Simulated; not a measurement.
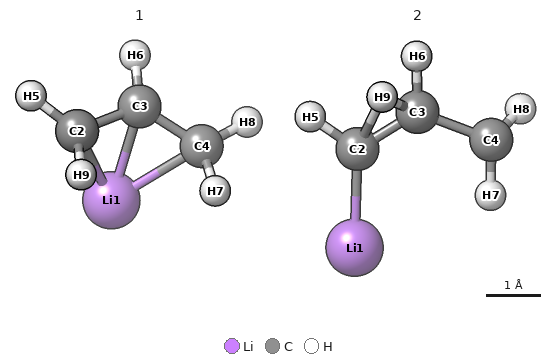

Two geometries of C₃H₅Li, drawn at one scale. One is the start of a relaxation, the other its converged end. Style: ball-and-stick. Shown at a tilt.

All numbers below come from an electronic-structure code, RKS PBE-D4/def2-SVP. Settings: force threshold 0.03 eV/Å; at most 250 steps.

Which geometry has the lower energy?

Answer. Structure 1 is the relaxed one. H9 moves most after the best rigid fit: 1.56 Å. Largest moves by element: H 1.56 Å, Li 1.16 Å, C 0.65 Å. Near-neighbour distances that change, for instance: Li1–C4 3.326 → 2.071 Å, C3–H9 1.060 → 2.177 Å, Li1–C3 2.919 → 2.028 Å, Li1–H7 2.752 → 2.343 Å. New bonds form, among them: Li1–C3 (2.92 → 2.03 Å), Li1–C4 (3.33 → 2.07 Å). Bonds break, among them: C3–H9 (1.06 → 2.18 Å). Bond angles that change, for instance: Li1–C2–C3 124.1° → 68.2°, Li1–C2–H5 124.4° → 134.7°, C3–C4–H8 111.9° → 120.5°. After 18 accepted moves (19 points after the start) the energy has fallen by 5.798 eV. The largest force component goes from 8.4 to 0.0067 eV/Å. The line search rejected the trial step at point 18 of the run, counted from 0.

Time and hardware: the run behind this (9 atoms in its input) took 28 s of wall time on 2 threads of Intel Xeon Platinum 8259CL. Command: `dft run in.yaml --threads 2 --pin off --events-out ev --progress --plain --max-ram 4352MiB`. The host was shared with other jobs. The program was a development build.
